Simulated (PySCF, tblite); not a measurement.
# CH₁₀Cl₂FNOSi₃Ti, a small molecule taken as a stand-in for a surface group (Si site with back bonds O[SiH3], C[SiH3], F): infrared bands, NMR shifts and core binding energies

Aim: the infrared bands, NMR shifts and core binding energies of `[NH2][Ti]([Cl])([Cl])[Si](F)(C[SiH3])O[SiH3]`.

Computed with tblite 0.8.0 and PySCF 2.14.0; each step states its level. No surroundings beyond the atoms listed, unless a continuum is named. Atoms count from 0, parts from 1.

### Step 1. The system as given

20 atoms, charge 0, multiplicity 1; geometry: distance geometry start.

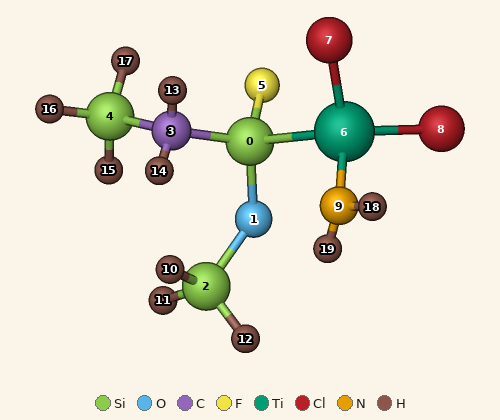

The starting geometry (silicon green, oxygen blue, carbon purple, fluorine yellow, titanium teal, chlorine red, nitrogen amber, hydrogen brown), atoms numbered.

### Step 2. Relaxing the cluster with GFN1-xTB

The job: settings as JSON, then the geometry in Å.

```
{"job": {"kind": "relax", "xc": "GFN1-xTB", "basis": "xTB"}, "charge": 0, "multiplicity": 1}
Si     0.600272     0.554092    -0.561591
O     -0.839216     1.423439     0.027124
Si    -0.921401     2.337647     1.553247
C      2.098984     1.287486     0.180351
Si     2.459634     2.909221    -0.641508
F      0.655875     0.657281    -2.237925
Ti     0.414213    -2.071135     0.156853
Cl     2.374656    -3.080099    -0.299527
Cl    -1.240170    -3.062993    -1.023089
N      0.047489    -2.189665     2.085703
H      0.291038     2.160679     2.259331
H     -1.059534     3.715437     1.225699
H     -1.992713     1.898244     2.322238
H      2.912910     0.661772     0.020653
H      1.969678     1.427299     1.200368
H      1.334429     3.783632    -0.475070
H      3.599634     3.477677    -0.052939
H      2.663753     2.718993    -2.022949
H     -0.038301    -3.133371     2.458459
H     -0.576749    -1.497410     2.479046
```

Level: GFN1-xTB geometry optimisation, gas phase.

Started as:

```sh
OMP_NUM_THREADS=1 python cluster_run.py task.json out
```

One launch serves the whole session: the jobs run in the order shown.

What it wrote:

```text
step      E/eV     max force
  0    -985.38968    4.277
  1    -986.08922    2.480
  2    -986.52534    1.264
  3    -986.65466    1.033
  4    -986.77180    0.903
  5    -986.81027    0.752
  6    -986.87304    0.527
  7    -986.90556    0.482
  8    -986.94383    0.532
  9    -986.97636    0.505
 10    -987.00495    0.379
 11    -987.02884    0.402
 12    -987.06038    0.390
 13    -987.08620    0.441
 14    -987.10842    0.447
 15    -987.12941    0.339
 16    -987.14728    0.290
 17    -987.16205    0.267
 18    -987.17517    0.262
 19    -987.18623    0.262
 20    -987.19643    0.281
 21    -987.20804    0.267
 22    -987.22220    0.417
 23    -987.23763    0.451
 24    -987.25021    0.331
 25    -987.25871    0.200
 26    -987.26564    0.227
 27    -987.27395    0.269
 28    -987.28367    0.326
 29    -987.29381    0.302
 30    -987.30237    0.233
 31    -987.30935    0.206
 32    -987.31397    0.240
 33    -987.32185    0.273
 34    -987.32820    0.213
 35    -987.33283    0.216
 36    -987.33548    0.164
 37    -987.33819    0.114
 38    -987.34120    0.124
 39    -987.34425    0.175
 40    -987.34707    0.163
 41    -987.34974    0.122
 42    -987.35246    0.132
 43    -987.35588    0.183
 44    -987.35971    0.195
 45    -987.36415    0.164
 46    -987.36790    0.123
 47    -987.37067    0.236
 48    -987.37342    0.125
 49    -987.37713    0.099
 50    -987.38196    0.184
 51    -987.38398    0.099
 52    -987.38619    0.123
 53    -987.38786    0.099
 54    -987.38993    0.084
 55    -987.39277    0.107
 56    -987.39533    0.129
 57    -987.39707    0.145
 58    -987.39837    0.115
 59    -987.39937    0.068
 60    -987.40042    0.082
 61    -987.40175    0.103
 62    -987.40334    0.130
 63    -987.40455    0.096
 64    -987.40523    0.050
 65    -987.40573    0.049
 66    -987.40633    0.071
 67    -987.40710    0.095
 68    -987.40799    0.082
 69    -987.40878    0.049
 70    -987.40913    0.035
 71    -987.40954    0.044
 72    -987.41002    0.048
 73    -987.41063    0.058
 74    -987.41120    0.054
 75    -987.41162    0.048
 76    -987.41192    0.046
 77    -987.41223    0.045
 78    -987.41272    0.073
 79    -987.41338    0.083
 80    -987.41402    0.057
 81    -987.41439    0.037
 82    -987.41454    0.057
 83    -987.41469    0.038
 84    -987.41487    0.032
 85    -987.41516    0.040
 86    -987.41530    0.035
 87    -987.41544    0.024
 88    -987.41554    0.024
 89    -987.41568    0.030
 90    -987.41587    0.041
 91    -987.41614    0.048
 92    -987.41644    0.043
 93    -987.41669    0.037
 94    -987.41685    0.029
 95    -987.41696    0.025
 96    -987.41709    0.025
 97    -987.41728    0.037
 98    -987.41754    0.041
 99    -987.41783    0.032
100    -987.41805    0.025
101    -987.41817    0.021
102    -987.41826    0.023
103    -987.41837    0.025
104    -987.41854    0.033
105    -987.41876    0.041
106    -987.41900    0.047
107    -987.41923    0.041
108    -987.41948    0.043
109    -987.41974    0.045
110    -987.42000    0.034
111    -987.42022    0.036
112    -987.42039    0.033
113    -987.42054    0.033
114    -987.42067    0.030
115    -987.42079    0.025
116    -987.42091    0.032
117    -987.42103    0.031
118    -987.42115    0.034
119    -987.42125    0.029
120    -987.42135    0.029
121    -987.42145    0.025
122    -987.42155    0.027
123    -987.42164    0.026
124    -987.42173    0.027
125    -987.42181    0.021
126    -987.42188    0.015
127    -987.42193    0.018
128    -987.42198    0.021
129    -987.42203    0.019
130    -987.42208    0.014
131    -987.42212    0.013
132    -987.42215    0.016
133    -987.42218    0.017
134    -987.42221    0.014
135    -987.42225    0.014
136    -987.42229    0.018
137    -987.42233    0.020
138    -987.42238    0.024
139    -987.42244    0.025
140    -987.42251    0.022
141    -987.42259    0.017
142    -987.42265    0.020
143    -987.42270    0.021
144    -987.42275    0.019
145    -987.42281    0.023
146    -987.42287    0.019
147    -987.42293    0.018
148    -987.42299    0.019
149    -987.42306    0.021
150    -987.42314    0.030
151    -987.42324    0.031
152    -987.42336    0.032
153    -987.42347    0.028
154    -987.42359    0.029
155    -987.42372    0.029
156    -987.42390    0.030
157    -987.42409    0.037
158    -987.42425    0.031
159    -987.42438    0.039
160    -987.42451    0.047
161    -987.42465    0.037
162    -987.42486    0.025
163    -987.42494    0.020
164    -987.42500    0.020
165    -987.42504    0.015
166    -987.42510    0.015
167    -987.42514    0.017
168    -987.42518    0.015
169    -987.42523    0.014
170    -987.42528    0.016
171    -987.42535    0.020
172    -987.42541    0.020
173    -987.42547    0.024
174    -987.42553    0.023
175    -987.42561    0.022
176    -987.42570    0.022
177    -987.42581    0.027
178    -987.42591    0.025
179    -987.42600    0.022
180    -987.42609    0.023
181    -987.42620    0.033
182    -987.42632    0.036
183    -987.42646    0.044
184    -987.42662    0.035
185    -987.42676    0.027
186    -987.42686    0.021
187    -987.42697    0.026
188    -987.42709    0.028
189    -987.42723    0.034
190    -987.42734    0.029
191    -987.42743    0.017
192    -987.42750    0.017
193    -987.42756    0.017
194    -987.42763    0.024
195    -987.42770    0.023
196    -987.42777    0.020
197    -987.42782    0.014
198    -987.42786    0.017
199    -987.42792    0.020
200    -987.42799    0.019
201    -987.42799    0.019
202    -987.42908    0.028
203    -987.42932    0.014
204    -987.42947    0.013
205    -987.42957    0.021
206    -987.42963    0.013
207    -987.42967    0.010
208    -987.42968    0.006
```

Along the way:

```csv
step,energy from step 0 (eV),largest force (eV/Å)
0,0.0000,4.2766
8,-1.5542,0.5317
16,-1.7576,0.2900
24,-1.8605,0.3309
32,-1.9243,0.2403
40,-1.9574,0.1631
48,-1.9837,0.1250
56,-2.0056,0.1296
64,-2.0155,0.0500
72,-2.0203,0.0485
80,-2.0243,0.0573
88,-2.0259,0.0237
96,-2.0274,0.0250
104,-2.0289,0.0326
112,-2.0307,0.0328
120,-2.0317,0.0282
128,-2.0323,0.0218
136,-2.0326,0.0177
144,-2.0331,0.0192
152,-2.0337,0.0319
160,-2.0348,0.0473
168,-2.0355,0.0149
176,-2.0360,0.0220
184,-2.0369,0.0345
192,-2.0378,0.0171
200,-2.0383,0.0185
208,-2.0400,0.0058
```

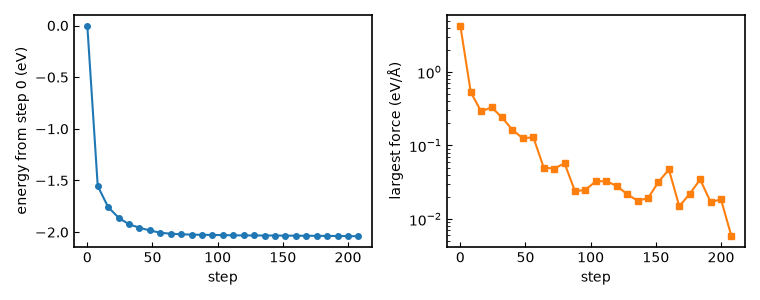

Energy and largest force along the relaxation.

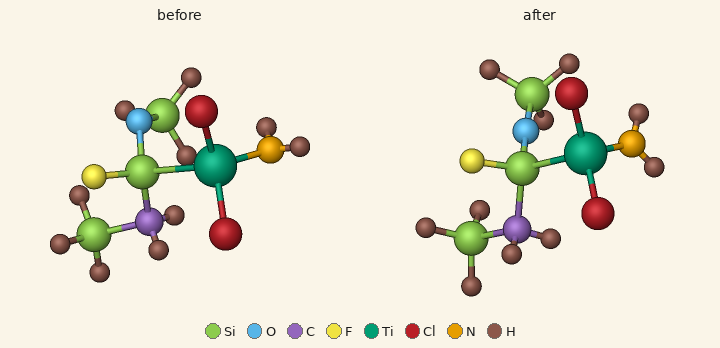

Before and after, at one scale.

Close pairs (by a distance rule), those that changed most:

```
   bond  before (Å)  after (Å)  change (Å)
Si0–Ti6       2.728      2.490      -0.238
 Ti6–N9       1.967      1.807      -0.160
 Si0–C3       1.826      1.964      +0.138
 O1–Si2       1.781      1.644      -0.137
Ti6–Cl8       2.261      2.145      -0.116
Ti6–Cl7       2.252      2.155      -0.097
 Si0–O1       1.782      1.688      -0.094
 Si0–F5       1.680      1.604      -0.076
```

### Step 3. Infrared spectrum: GFN1-xTB

The job: settings as JSON, then the geometry in Å.

```
{"job": {"kind": "ir", "xc": "GFN1-xTB", "basis": "xTB"}, "charge": 0, "multiplicity": 1}
Si    -0.060942    -0.354980    -0.840834
O     -1.092140     0.627237     0.065088
Si    -2.104428     1.524790     0.999463
C      1.741801     0.370336    -0.558432
Si     2.016458     2.222836    -0.864974
F     -0.350676     0.017424    -2.373816
Ti    -0.504913    -2.743026    -0.292448
Cl     1.208033    -3.945007    -0.805461
Cl    -2.313271    -3.415736    -1.229219
N     -0.697191    -2.609094     1.499018
H     -1.297178     2.273577     1.941417
H     -2.859928     2.406388     0.136413
H     -2.977346     0.599196     1.698064
H      2.428627    -0.201287    -1.207757
H      2.065182     0.127568     0.468746
H      1.253146     3.026025     0.076868
H      3.427835     2.532166    -0.679163
H      1.643834     2.597503    -2.218467
H      0.021222    -2.711013     2.204899
H     -1.548122    -2.344903     1.980595
```

With the program's defaults for keys left out, this is: GFN1-xTB harmonic vibrations, gas phase.

What it wrote:

```text
mode    cm-1     km/mol
  1     -11.8      0.20
  2       9.3      0.96
  3      28.1      2.90
  4      34.1      0.28
  5      44.9      1.47
  6      63.1      1.99
  7      76.9      1.48
  8      85.8      3.00
  9      96.0      9.37
 10      99.9      5.55
 11     111.1      2.69
 12     124.8      0.43
 13     132.4      4.84
 14     165.1      5.69
 15     188.8      2.40
 16     210.7      0.34
 17     236.3     21.50
 18     269.3     23.17
 19     347.5     86.00
 20     388.2     16.11
 21     423.0      5.96
 22     433.5      0.85
 23     482.3    358.63
 24     487.2    269.50
 25     501.2     27.44
 26     513.9     17.66
 27     611.2    275.89
 28     620.4    123.45
 29     628.8    177.19
 30     636.2     97.62
 31     643.8    326.96
 32     720.1    337.72
 33     774.5    257.19
 34     827.7    474.62
 35     849.8    875.58
 36     854.8    430.26
 37     855.6     92.94
 38     860.0    246.11
 39     869.6    268.28
 40     895.0      0.38
 41     978.1    476.96
 42     988.3    306.87
 43    1375.4      9.52
 44    1487.9     67.79
 45    2187.7    276.58
 46    2201.6    219.62
 47    2212.3    236.41
 48    2213.6    239.45
 49    2230.3    224.33
 50    2245.8    205.57
 51    2868.1      6.88
 52    2882.7     18.23
 53    3412.9     29.42
 54    3474.1      0.05
```

The strongest bands and the atoms that carry them:

```csv
cm⁻¹,km/mol,atoms
482,358.6,"H19 34 %, H18 32 %, N9 21 %"
720,337.7,"C3 53 %, Si4 23 %"
828,474.6,"H17 34 %, H15 34 %, H16 21 %"
850,875.6,"H11 28 %, H10 27 %, H12 23 %, Si2 13 %"
855,430.3,"H11 50 %, H10 19 %, H12 15 %"
978,477.0,O1 74 %
```

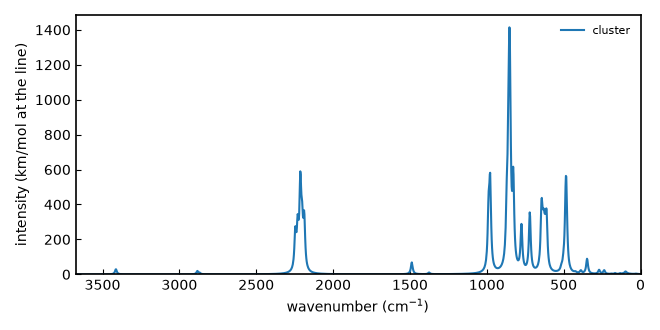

Infrared spectrum, unscaled, lines 14 cm⁻¹ wide.

### Step 4. NMR shieldings: PBE0/pcSseg-1

Settings changed since step 3:

```diff
@@ -1,2 +1,2 @@
-{"job": {"kind": "ir", "xc": "GFN1-xTB", "basis": "xTB"}, "charge": 0, "multiplicity": 1}
+{"job": {"kind": "nmr", "xc": "PBE0", "basis": "pcSseg-1"}, "charge": 0, "multiplicity": 1}
 Si    -0.060942    -0.354980    -0.840834
```

Level: GIAO PBE0/pcSseg-1 NMR shielding, non-relativistic, gas phase.

What it wrote:

```text
coarse grid: 84824 points
cycle   1  E = -2910.9583624624  dE =  6.482e-01  |g| = 1.194e+00  |ddm| = 4.393e+00
cycle   2  E = -2897.1555107177  dE =  1.380e+01  |g| = 8.222e+00  |ddm| = 3.849e+00
cycle   3  E = -2911.0978814341  dE = -1.394e+01  |g| = 8.731e-01  |ddm| = 3.523e+00
cycle   4  E = -2911.2131704415  dE = -1.153e-01  |g| = 3.650e-01  |ddm| = 8.428e-01
cycle   5  E = -2911.2373458667  dE = -2.418e-02  |g| = 9.033e-02  |ddm| = 2.763e-01
cycle   6  E = -2911.2387643637  dE = -1.418e-03  |g| = 4.729e-02  |ddm| = 1.071e-01
cycle   7  E = -2911.2391943110  dE = -4.299e-04  |g| = 1.684e-02  |ddm| = 4.279e-02
cycle   8  E = -2911.2392438028  dE = -4.949e-05  |g| = 4.178e-03  |ddm| = 1.446e-02
cycle   9  E = -2911.2392474017  dE = -3.599e-06  |g| = 1.480e-03  |ddm| = 4.937e-03
final grid: 171256 points
cycle  10  E = -2911.2393537362  dE =  8.970e-07  |g| = 2.727e-03  |ddm| = 3.377e-03
cycle  11  E = -2911.2393479783  dE =  5.758e-06  |g| = 5.951e-03  |ddm| = 5.284e-03
cycle  12  E = -2911.2393547026  dE = -6.724e-06  |g| = 1.614e-03  |ddm| = 4.310e-03
cycle  13  E = -2911.2393552792  dE = -5.766e-07  |g| = 1.062e-04  |ddm| = 1.421e-03
cycle  14  E = -2911.2393552819  dE = -2.774e-09  |g| = 2.546e-05  |ddm| = 1.279e-04
cycle  15  E = -2911.2393552821  dE = -1.955e-10  |g| = 1.133e-05  |ddm| = 3.503e-05
converged SCF energy = -2911.2393552821

GIAO shielding tensors (ppm)
atom      isotropic    diamagn.    paramagn.     s11        s22        s33       span
  0 Si     362.032     878.257    -516.225    334.440    355.209    396.447     62.007
  1 O      265.530     402.616    -137.086    213.961    259.228    323.401    109.441
  2 Si     393.374     880.838    -487.464    352.392    361.863    465.867    113.474
  3 C      179.730     261.190     -81.460    164.167    178.030    196.995     32.828
  4 Si     428.512     879.506    -450.994    405.346    409.061    471.129     65.783
  5 F      302.151     469.424    -167.273    235.054    329.271    342.128    107.074
  6 Ti   -1407.961    1611.919   -3019.881  -2124.651  -1347.020   -752.212   1372.439
  7 Cl     133.442    1150.730   -1017.287   -523.210    -96.537   1020.073   1543.283
  8 Cl     126.671    1150.414   -1023.743   -556.637    -83.420   1020.071   1576.708
  9 N      -25.790     326.981    -352.771   -428.146    140.308    210.466    638.612
 10 H       26.721      30.948      -4.227     23.256     25.917     30.990      7.734
 11 H       26.688      29.394      -2.706     23.381     25.046     31.636      8.255
 12 H       26.665      30.747      -4.082     23.618     24.917     31.460      7.842
 13 H       31.651      31.320       0.331     27.903     28.539     38.510     10.607
 14 H       31.714      34.927      -3.212     28.265     28.877     38.000      9.735
 15 H       27.932      29.871      -1.939     24.021     27.313     32.462      8.440
 16 H       27.924      28.329      -0.405     24.349     25.628     33.795      9.445
 17 H       27.855      28.687      -0.832     24.314     26.448     32.804      8.490
 18 H       21.503      32.612     -11.109     11.634     24.665     28.209     16.575
 19 H       21.186      32.701     -11.515     11.274     23.511     28.773     17.500
```

It took 59 s on 1 thread of AMD EPYC 9R45, shared host; peak memory 1.4 GiB.

No reference compound was run at this level, so shieldings alone are listed.

```csv
atoms,environment,σ (ppm)
C3,"carbon bonded to 2 Si, 2 H",179.7
H19,hydrogen on a nitrogen bonded to Ti,21.19
H18,hydrogen on a nitrogen bonded to Ti,21.50
H12,hydrogen on a silicon bonded to O,26.67
H11,hydrogen on a silicon bonded to O,26.69
H10,hydrogen on a silicon bonded to O,26.72
H17,hydrogen on a silicon bonded to C,27.86
H16,hydrogen on a silicon bonded to C,27.92
H15,hydrogen on a silicon bonded to C,27.93
H13,hydrogen on a carbon bonded to 2 Si,31.65
H14,hydrogen on a carbon bonded to 2 Si,31.71
Si0,"silicon bonded to C, F, O, Ti",362.0
Si2,"silicon bonded to O, 3 H",393.4
Si4,"silicon bonded to C, 3 H",428.5
O1,oxygen bonded to 2 Si,265.5
F5,fluorine bonded to Si,302.2
Ti6,"Ti bonded to 2 Cl, N, Si",-1408
Cl8,chlorine bonded to Ti,127
Cl7,chlorine bonded to Ti,133
N9,"nitrogen bonded to Ti, 2 H",-25.8
```

The run also stored atomic charges by several schemes (e):

```csv
atoms,Mulliken,IAO,Hirshfeld,ESP fit
Si0,1.44,1.00,0.34,0.43
O1,-0.77,-0.88,-0.31,-0.35
Si2,0.74,0.89,0.39,0.54
C3,-0.92,-0.83,-0.25,-0.41
Si4,0.50,0.62,0.31,0.49
F5,-0.41,-0.54,-0.20,-0.28
Ti6,0.59,1.06,0.42,0.49
Cl7,-0.33,-0.34,-0.14,-0.18
Cl8,-0.32,-0.33,-0.13,-0.16
N9,-0.66,-0.72,-0.30,-0.78
```

IAO charges:

Si0 1.00; O1 -0.88; Si2 0.89; C3 -0.83; Si4 0.62; F5 -0.54; Ti6 1.06; Cl7 -0.34; Cl8 -0.33; N9 -0.72; H10 -0.15; H11 -0.14; H12 -0.16; H13 0.16; H14 0.15; H15 -0.13; H16 -0.12; H17 -0.12; H18 0.28; H19 0.28

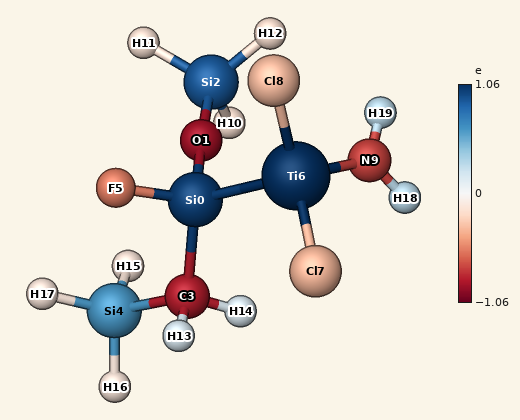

IAO charges, as colours on the atoms.

Mayer bond orders: Si0–O1 0.83, O1–Si2 0.92, Si0–C3 0.83, C3–Si4 0.91, Si0–F5 0.94, Si0–Ti6 0.92, Ti6–Cl7 1.16, Ti6–Cl8 1.17, Ti6–N9 1.13.

(Continued in part 2 of 2.)
